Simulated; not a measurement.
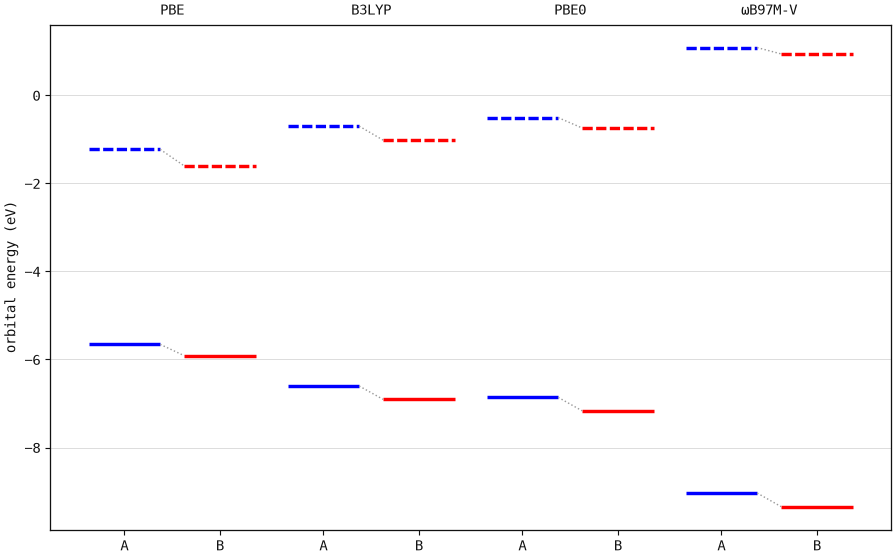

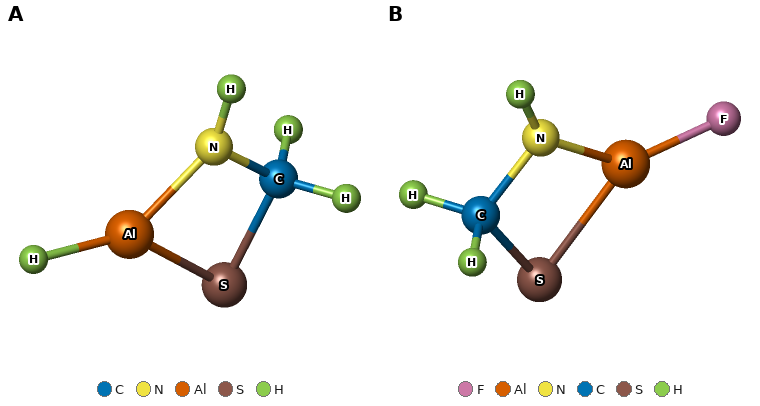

One change: A, CH₄AlNS (SMILES C1[NH][AlH][S]1), becomes B, CH₃AlFNS (SMILES [F][Al]1[NH]C[S]1). H on Al is replaced by F. HOMO (solid) and LUMO (dashed) computed in def2-TZVPP at PBE0-D4/def2-TZVP geometries, both minima by their frequencies, gas phase. Empty levels above zero depend strongly on the basis.

What does the change do to HOMO and LUMO?

PBE: the HOMO falls by 0.26 eV, the LUMO falls by 0.37 eV, and the separation goes from 4.43 to 4.31 eV. B3LYP: the HOMO falls by 0.30 eV, the LUMO falls by 0.32 eV, and the separation goes from 5.90 to 5.89 eV. PBE0: the HOMO falls by 0.31 eV, the LUMO falls by 0.23 eV, and the separation goes from 6.35 to 6.42 eV. ωB97M-V: the HOMO falls by 0.31 eV, the LUMO falls by 0.14 eV, and the separation goes from 10.12 to 10.28 eV.

Do the functionals agree on the effect?

They agree on the direction for both levels; the HOMO shift lies between −0.31 and −0.26 eV and the LUMO shift between −0.37 and −0.14 eV, while the separations themselves differ by up to 6.0 eV between functionals.
